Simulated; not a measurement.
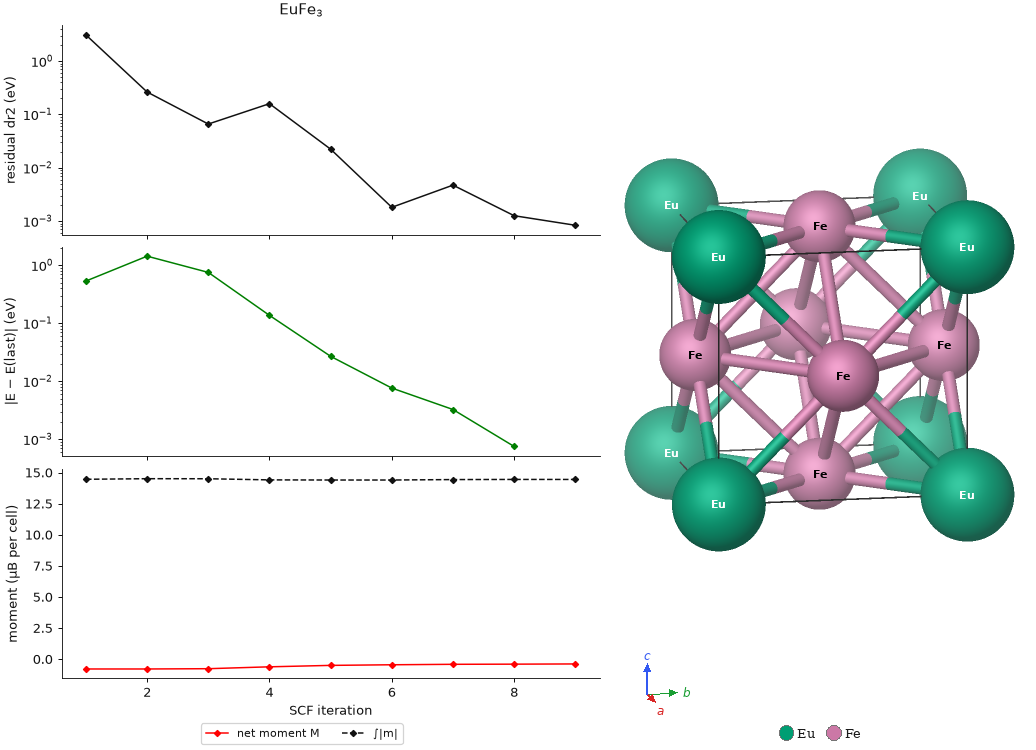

Beside the plot: the structure in its conventional cell.

The plot shows the SCF iterations of a calculation: density residual dr2, distance of the Harris–Foulkes energy from its last value, magnetic moments. dr2 is the charge part; the magnetisation has a residual of its own.

EuFe$_{3}$ (4 atoms in the cell), run with an electronic-structure code.

```
crystal:
  lattice:
    - [3.9628383107, 0.0, 0.0]
    - [0.0, 3.9628383107, 0.0]
    - [0.0, 0.0, 3.9628383107]
  atoms:
    - { symbol: Eu, position: [0.0, 0.0, 0.0], spin: 7.0 }
    - { symbol: Fe, position: [0.0, 0.5, 0.5], spin: -2.5 }
    - { symbol: Fe, position: [0.5, 0.5, 0.0], spin: -2.5 }
    - { symbol: Fe, position: [0.5, 0.0, 0.5], spin: -2.5 }
  symmetry: { detect: false }
basis:
  ecutwfc: 420
  ecutrho_ratio: 4
kpoints:
  mp_grid: { grid: [8, 8, 8] }
hamiltonian:
  xc: pbe
scf:
  occupations: { method: gaussian, width: 0.05 }
  initial_density: { chi_scale: 0.3 }
output:
  forces: true
  stress: true
magnetization:
  spin_polarized: true
```

Command:
```bash
dft run input.yaml --threads 2 --pin off --max-ram 2662MiB --backend cpu --events-out ev --progress --plain --runs-dir out
```

Question: Was self-consistency reached?

Answer: It did not finish: the time limit cut it off after 9 iterations. The residual is still falling at the last step (down to 8 × 10⁻⁴).

Question: What is the residual at the start and at the end?

Answer: It starts near 3 and ends near 8 × 10⁻⁴ eV.

Question: What happens to the magnetisation?

Answer: The net moment goes from −0.8 to −0.4 μB per cell, though in an unconverged run this needn't be final.

The run behind this (4 atoms in its input) was stopped at its time limit after 86 s of wall time on 2 threads of Arm Neoverse V2, with a peak memory of 1.2 GiB. The host was shared, so the time is rough. The program was a development build.
